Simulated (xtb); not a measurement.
# CH5AlOSi (SMILES C1[O][AlH][SiH2]1): levels of theory compared

We compute a comparison of 3 runs (GFN-FF, GFN0-xTB, GFN1-xTB) of CH5AlOSi. 

The calculation is run with xtb 6.7.1.

2 further runs of the same task are left out: 2 set aside as unsound or not needed.

**1. Starting point**

CH5AlOSi: 9 atoms, total charge 0, spin state singlet. As SMILES, `C1[O][AlH][SiH2]1`. The shape was relaxed beforehand at GFN2-xTB.

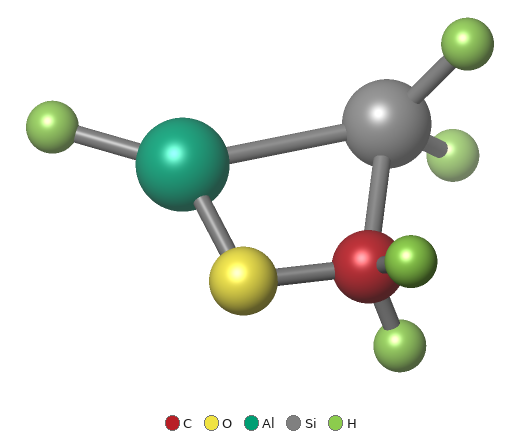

Viewed from a chosen angle; carbon red, oxygen yellow, aluminium teal, silicon grey, hydrogen green.

**2. Energy and forces at GFN-FF (run 1)**

Contents of .CHRG:

```
0
```

Contents of .UHF:

```
0
```

Contents of coord:

```
$coord
     -0.906463827460      1.454200944683     -0.893519203507  c
      1.720652328256      1.725622307963     -1.611312774685  o
      3.176799690847     -0.703715111549     -0.115518957998  al
     -1.092016035637     -1.514407619014      1.315797403316  si
     -2.006926938875      1.255798598859     -2.624753998060  h
     -1.483831850317      3.204144027870      0.031161583795  h
      5.990337328757     -1.506829817254     -0.079198421883  h
     -2.960803994802     -3.281962949683      0.220946778491  h
     -2.270524835999     -0.720344701446      3.724121068322  h
$end
```

Run with:

```console
xtb coord --gfnff --grad --parallel 1 | tee coord.out
```

What it wrote:

```text
* xtb version 6.7.1
[...]
         ::                     SUMMARY                     ::
         :::::::::::::::::::::::::::::::::::::::::::::::::::::
         :: total energy              -0.982583597594 Eh    ::
         :: gradient norm              0.048727773565 Eh/a0 ::
         ::.................................................::
         :: bond energy               -0.986693609589 Eh    ::
         :: angle energy               0.011340713858 Eh    ::
         :: torsion energy             0.001855942747 Eh    ::
         :: repulsion energy           0.047308530638 Eh    ::
         :: electrostat energy        -0.052616062883 Eh    ::
         :: dispersion energy         -0.003784963067 Eh    ::
         :: HB energy                  0.000000000000 Eh    ::
         :: XB energy                  0.000000000000 Eh    ::
         :: bonded atm energy          0.000005850702 Eh    ::
         :: external energy            0.000000000000 Eh    ::
         :: add. restraining           0.000000000000 Eh    ::
         :: total charge              -0.000000000000 e     ::
[...]
molecular dipole:
                 x           y           z       tot (Debye)
 q only:       -0.282      -0.625       0.514       2.179
           -------------------------------------------------
          | TOTAL ENERGY               -0.982583597594 Eh   |
          | GRADIENT NORM               0.048727773565 Eh/α |
           -------------------------------------------------
########################################################################
[WARNING] Runtime exception occurred
-1- gfnff_setup: Could not read topology file.
########################################################################
[...]
```

Standard error:

```text
normal termination of xtb
```

Run time: 0.009 s. Hardware: 1 thread of Arm Neoverse V2, shared host.

**3. Energy and gradient at GFN0-xTB (run 2)**

.CHRG is that of step 2.

.UHF is that of step 2.

coord is that of step 2.

Run with:

```console
xtb coord --grad --gfn 0 > coord.out 2> xtb.err
```

What it wrote:

```text
* xtb version 6.7.1
[...]
          :  # basis functions                  38          :
[...]
          :  # electrons                        22          :
[...]
 Zeroth order Hamiltonian       ...        0 min,  0.000 sec ( 15.159%)
[...]
         ::                     SUMMARY                     ::
         :::::::::::::::::::::::::::::::::::::::::::::::::::::
         :: total energy             -11.240217470419 Eh    ::
         :: gradient norm              0.028566402213 Eh/a0 ::
         :: HOMO-LUMO gap              2.901832718400 eV    ::
         ::.................................................::
         :: H0 energy                -11.241764756490 Eh    ::
         :: repulsion energy           0.092269042133 Eh    ::
         :: electrostat energy        -0.075950587893 Eh    ::
         :: -> Gsolv                   0.000000000000 Eh    ::
         ::    -> Gsasa                0.000000000000 Eh    ::
         ::    -> Gshift               0.000000000000 Eh    ::
         :: dispersion energy         -0.002007123411 Eh    ::
         :: short-range corr.         -0.012764044758 Eh    ::
         :: add. restraining           0.000000000000 Eh    ::
         :: total charge              -0.000000000000 e     ::
         :::::::::::::::::::::::::::::::::::::::::::::::::::::
[...]
        11        2.0000           -0.3774140             -10.2700 (HOMO)
        12                         -0.2707737              -7.3681 (LUMO)
[...]
     #   Z          covCN         q      C6AA      α(0)
     1   6          4.021    -0.143    25.938     7.326
     2   8          1.585    -0.433    21.379     6.252
     3  13          2.980     0.284   140.165    23.055
     4  14          3.594     0.391   142.007    22.095
     5   1          0.924     0.088     1.897     2.154
     6   1          0.924     0.088     1.897     2.154
     7   1          0.881    -0.057     4.290     3.242
     8   1          0.914    -0.109     5.910     3.802
     9   1          0.913    -0.109     5.909     3.802
[...]
          | TOTAL ENERGY              -11.240217470419 Eh   |
          | GRADIENT NORM               0.028566402213 Eh/α |
          | HOMO-LUMO GAP               2.901832718400 eV   |
           -------------------------------------------------
[...]
```

Standard error:

```text
normal termination of xtb
```

It took 0.017 s on 1 thread of Arm Neoverse V2, shared host.

**4. Energy and forces at GFN1-xTB (run 3)**

.CHRG is that of step 3.

.UHF is that of step 3.

Contents of mol.xyz:

```xyz
9
start
C     -0.47968     0.76953    -0.47283
O      0.91053     0.91316    -0.85267
Al     1.68109    -0.37239    -0.06113
Si    -0.57787    -0.80139     0.69629
H     -1.06202     0.66454    -1.38896
H     -0.78521     1.69556     0.01649
H      3.16995    -0.79738    -0.04191
H     -1.56679    -1.73674     0.11692
H     -1.20151    -0.38119     1.97072
```

Run with:

```console
xtb mol.xyz --json --gfn 1 --grad -P 1 > xtb.out
```

What it wrote:

```text
* xtb version 6.7.1
[...]
          :  # basis functions                  38          :
[...]
          :  # electrons                        22          :
[...]
          :  Hamiltonian                  GFN1-xTB          :
[...]
          :  net charge                          0          :
          :  unpaired electrons                  0          :
[...]
   *** convergence criteria satisfied after 9 iterations ***
[...]
         ::                     SUMMARY                     ::
         :::::::::::::::::::::::::::::::::::::::::::::::::::::
         :: total energy             -12.641241206930 Eh    ::
         :: gradient norm              0.043630616759 Eh/a0 ::
         :: HOMO-LUMO gap              3.713788530585 eV    ::
         ::.................................................::
         :: SCC energy               -12.722385734409 Eh    ::
         :: -> electrostatic           0.052715203853 Eh    ::
         :: repulsion energy           0.083843919401 Eh    ::
         :: dispersion energy         -0.002699391922 Eh    ::
         :: halogen bond corr.         0.000000000000 Eh    ::
         :: add. restraining           0.000000000000 Eh    ::
         :: total charge              -0.000000000000 e     ::
         :::::::::::::::::::::::::::::::::::::::::::::::::::::
[...]
        11        2.0000           -0.3934355             -10.7059 (HOMO)
        12                         -0.2569563              -6.9921 (LUMO)
[...]
     #   Z sym  total        # sym  WBO       # sym  WBO       # sym  WBO
 ---------------------------------------------------------------------------
     1   6      3.867 --     4      0.959     6      0.940     5      0.940
                             2      0.900
     2   8      2.168 --     3      1.083     1      0.900     4      0.112
     3  13      2.978 --     2      1.083     4      0.873     7      0.814
     4  14      3.908 --     1      0.959     8      0.886     9      0.886
                             3      0.873     2      0.112     7      0.112
     5   1      1.011 --     1      0.940
     6   1      1.011 --     1      0.940
     7   1      0.992 --     3      0.814     4      0.112
     8   1      0.993 --     4      0.886
     9   1      0.993 --     4      0.886
 ---------------------------------------------------------------------------
[...]
          | TOTAL ENERGY              -12.641241206930 Eh   |
          | GRADIENT NORM               0.043630616759 Eh/α |
          | HOMO-LUMO GAP               3.713788530585 eV   |
           -------------------------------------------------
[...]
```

Standard error:

```text
normal termination of xtb
```

Wall time 0.021 s (1 thread of Arm Neoverse V2, shared host).

**5. All runs side by side**

| run | level | energy (Eh) | dipole moment (D) | dispersion energy (kJ/mol) | largest force (eV/Å) | wall time |
| --- | --- | --- | --- | --- | --- | --- |
| 1 | GFN-FF | -0.982584 | 2.18 | -9.94 | 1.776 | 0.009 s |
| 2 | GFN0-xTB | -11.240217 | 1.86 | -5.27 | 1.094 | 0.017 s |
| 3 | GFN1-xTB | -12.641241 | 1.95 | -7.09 | 1.580 | 0.021 s |

**6. Summary of results**

```
                       quantity         value
            run 3: total energy  -12.64124 Eh
           run 3: dipole moment        1.95 D
             run 3: HOMO energy     -10.71 eV
             run 3: LUMO energy      -6.99 eV
           run 3: HOMO–LUMO gap       3.71 eV
       run 3: dispersion energy  -7.09 kJ/mol
run 3: largest force on an atom    1.580 eV/Å
```

The dipole moment (its size) runs from 1.86 D (GFN0-xTB) to 2.18 D (GFN-FF). Force-field and semi-empirical energies have zeros of their own, so their totals don't compare. All runs together took 0.047 s, the longest 0.021 s.
